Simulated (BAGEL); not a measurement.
# Ge2H6 (digermane) at HF/6-31G(d) (density fitting with cc-pvqz-jkfit, spherical functions)

What is the vertical singlet–triplet gap of Ge2H6 (digermane) at HF/6-31G* (density fitting with cc-pvqz-jkfit, spherical functions)? 

Program for the calculation: BAGEL 1.2.2.

1 further run of the same task is left out (set aside as unsound or not needed).

### Step 1. The structure to begin with

Ge2H6: 8 atoms, total charge 0, spin state singlet. SMILES: `[GeH3][GeH3]`. The shape is that of a PBE0-D4/def2-TZVP optimisation.

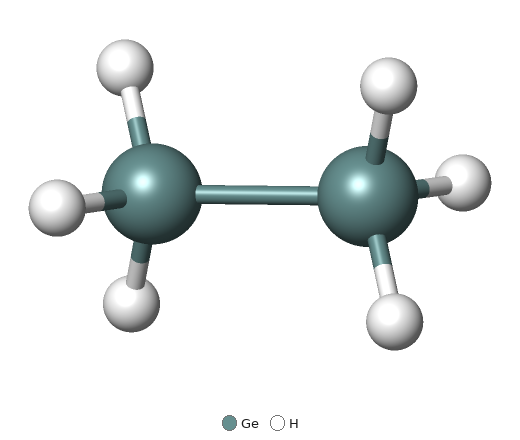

The structure, seen from a chosen angle (germanium teal, hydrogen white).

### Step 2. The energy at HF/6-31G(d) (density fitting with cc-pvqz-jkfit, spherical functions)

calc.json

```json
{ "bagel": [

{
  "title": "molecule",
  "basis": "6-31gs.json",
  "df_basis": "cc-pvqz-jkfit",
  "angstrom": true,
  "geometry": [
    { "atom": "Ge", "xyz": [      -0.569150,       0.281910,      -1.029950 ] },
    { "atom": "Ge", "xyz": [       0.569150,      -0.281910,       1.029950 ] },
    { "atom": "H", "xyz": [      -0.360530,      -0.825230,      -2.075830 ] },
    { "atom": "H", "xyz": [      -2.077470,       0.442320,      -0.780090 ] },
    { "atom": "H", "xyz": [      -0.023210,       1.601970,      -1.597890 ] },
    { "atom": "H", "xyz": [       0.367430,       0.829100,       2.073090 ] },
    { "atom": "H", "xyz": [       2.076310,      -0.450460,       0.778490 ] },
    { "atom": "H", "xyz": [       0.017470,      -1.597700,       1.602230 ] }
  ]
},

{ "title": "hf" },

{ "title": "print", "file": "orbitals.molden", "orbitals": true }

]}
```

The basis set 6-31G* is read from a file made from the Basis Set Exchange's data (not shown).

The run is started by

```sh
BAGEL_NUM_THREADS=1 BAGEL calc.json > calc.out
```

The program printed:

```text
* using 1 threads per process

  ===============================================================
  ===============================================================

  *** Geometry ***

  { "atom" : "Ge", "xyz" : [     -1.075538,      0.532733,     -1.946323 ] },
  { "atom" : "Ge", "xyz" : [      1.075538,     -0.532733,      1.946323 ] },
  { "atom" : "H", "xyz" : [     -0.681303,     -1.559459,     -3.922750 ] },
  { "atom" : "H", "xyz" : [     -3.925849,      0.835864,     -1.474156 ] },
  { "atom" : "H", "xyz" : [     -0.043861,      3.027285,     -3.019574 ] },
  { "atom" : "H", "xyz" : [      0.694342,      1.566772,      3.917572 ] },
  { "atom" : "H", "xyz" : [      3.923657,     -0.851246,      1.471133 ] },
  { "atom" : "H", "xyz" : [      0.033014,     -3.019215,      3.027776 ] },

  Number of auxiliary basis functions:      742

  Since a DF basis is specified, we compute 2- and 3-index integrals:
    o Being stored without compression. Storage requirement is 0.034 GB

  Number of basis functions:       76
  Number of electrons      :       70

    * METHOD: MOLECULE                             0.74

  *** RHF ***

  === Nuclear Repulsion ===
   323.3739402765

      * DIIS with orbital gradients will be used.

  === RHF iteration (6-31gs.json) ===
      0      -4153.59216902          0.00607825           0.21
      1      -4153.62228275          0.00186739           0.19
      2      -4153.62485001          0.00083983           0.17
      3      -4153.62504121          0.00007665           0.18
      4      -4153.62504818          0.00001386           0.18
      5      -4153.62504840          0.00000271           0.22
      6      -4153.62504841          0.00000058           0.18
      7      -4153.62504841          0.00000007           0.17
      8      -4153.62504842          0.00000001           0.17
    * SCF iteration converged.

    * Permanent dipole moment:
           (   -0.000004,     0.000004,     0.000003) a.u.

    * METHOD: HF                                   2.06

    * METHOD: PRINT                                0.03

  ===============================================================
```

It took 3.6 s on 1 thread of AMD EPYC 7R43 (Zen 3), shared host; peak memory 0.17 GiB.

### Step 3. The triplet

input.json

```json
{ "bagel" : [

{
  "title" : "molecule",
  "basis" : "6-31gs.json",
  "df_basis" : "cc-pvqz-jkfit",
  "angstrom" : "true",
  "geometry" : [
    { "atom" : "Ge", "xyz" : [      -0.569150,       0.281910,      -1.029950 ] },
    { "atom" : "Ge", "xyz" : [       0.569150,      -0.281910,       1.029950 ] },
    { "atom" : "H", "xyz" : [      -0.360530,      -0.825230,      -2.075830 ] },
    { "atom" : "H", "xyz" : [      -2.077470,       0.442320,      -0.780090 ] },
    { "atom" : "H", "xyz" : [      -0.023210,       1.601970,      -1.597890 ] },
    { "atom" : "H", "xyz" : [       0.367430,       0.829100,       2.073090 ] },
    { "atom" : "H", "xyz" : [       2.076310,      -0.450460,       0.778490 ] },
    { "atom" : "H", "xyz" : [       0.017470,      -1.597700,       1.602230 ] }
  ]
},

{
  "title" : "uhf",
  "nopen" : 2
},

{
  "title" : "print",
  "file" : "orbitals.molden",
  "orbitals" : "true"
}

]}
```

The basis set 6-31G* is read from a file made from the Basis Set Exchange's data (not shown).

The run is started by

```sh
BAGEL_NUM_THREADS=1 BAGEL input.json > input.out
```

The program printed:

```text
* using 1 threads per process

  ===============================================================
  ===============================================================

  *** Geometry ***

  { "atom" : "Ge", "xyz" : [     -1.075538,      0.532733,     -1.946323 ] },
  { "atom" : "Ge", "xyz" : [      1.075538,     -0.532733,      1.946323 ] },
  { "atom" : "H", "xyz" : [     -0.681303,     -1.559459,     -3.922750 ] },
  { "atom" : "H", "xyz" : [     -3.925849,      0.835864,     -1.474156 ] },
  { "atom" : "H", "xyz" : [     -0.043861,      3.027285,     -3.019574 ] },
  { "atom" : "H", "xyz" : [      0.694342,      1.566772,      3.917572 ] },
  { "atom" : "H", "xyz" : [      3.923657,     -0.851246,      1.471133 ] },
  { "atom" : "H", "xyz" : [      0.033014,     -3.019215,      3.027776 ] },

  Number of auxiliary basis functions:      742

  Since a DF basis is specified, we compute 2- and 3-index integrals:
    o Being stored without compression. Storage requirement is 0.034 GB

  Number of basis functions:       76
  Number of electrons      :       70

    * METHOD: MOLECULE                             0.72

  *** Open-shell HF ***

  === Nuclear Repulsion ===
   323.3739402765

      * DIIS with orbital gradients will be used.

  === UHF iteration (6-31gs.json) ===
      0      -4153.32240509          0.01170296           0.35
      1      -4153.36261394          0.00517934           0.32
      2      -4153.36825590          0.00220852           0.33
      3      -4153.36947593          0.00113842           0.41
      4      -4153.37002808          0.00032102           0.33
      5      -4153.37014634          0.00011624           0.35
      6      -4153.37018635          0.00003194           0.34
      7      -4153.37019393          0.00001416           0.37
      8      -4153.37019732          0.00000323           0.33
      9      -4153.37019760          0.00000146           0.35
     10      -4153.37019763          0.00000068           0.34
     11      -4153.37019764          0.00000012           0.34
     12      -4153.37019764          0.00000008           0.35
     13      -4153.37019764          0.00000003           0.34
     14      -4153.37019764          0.00000003           0.33
     15      -4153.37019764          0.00000002           0.35
     16      -4153.37019764          0.00000002           0.37
     17      -4153.37019764          0.00000002           0.36
     18      -4153.37019764          0.00000001           0.36
     19      -4153.37019764          0.00000000           0.33
    * SCF iteration converged.

    * S^2 (UHF) is 2.0090

    * Permanent dipole moment:
           (   -0.000004,     0.000004,     0.000003) a.u.

    * METHOD: UHF                                  7.36

    * METHOD: PRINT                                0.03

  ===============================================================
```

Wall time 8.7 s (1 thread of AMD EPYC 7R43 (Zen 3), shared host); peak memory 0.17 GiB.

### Step 4. Results

Level: HF/6-31G* (density fitting with cc-pvqz-jkfit, spherical functions).

| quantity | value |
| --- | --- |
| singlet: total energy | -4153.62505 Eh |
| singlet: dipole moment | 0.00 D |
| singlet: HOMO energy | -10.60 eV |
| singlet: LUMO energy | 3.29 eV |
| singlet: HOMO–LUMO gap | 13.89 eV |
| triplet: total energy | -4153.37020 Eh |
| triplet: dipole moment | 0.00 D |
| triplet: ⟨S²⟩ | 2.009 |
| vertical energy of the triplet above the singlet | 6.935 eV |

In words: At this shape the triplet lies 6.93 eV (669 kJ/mol) above the singlet.
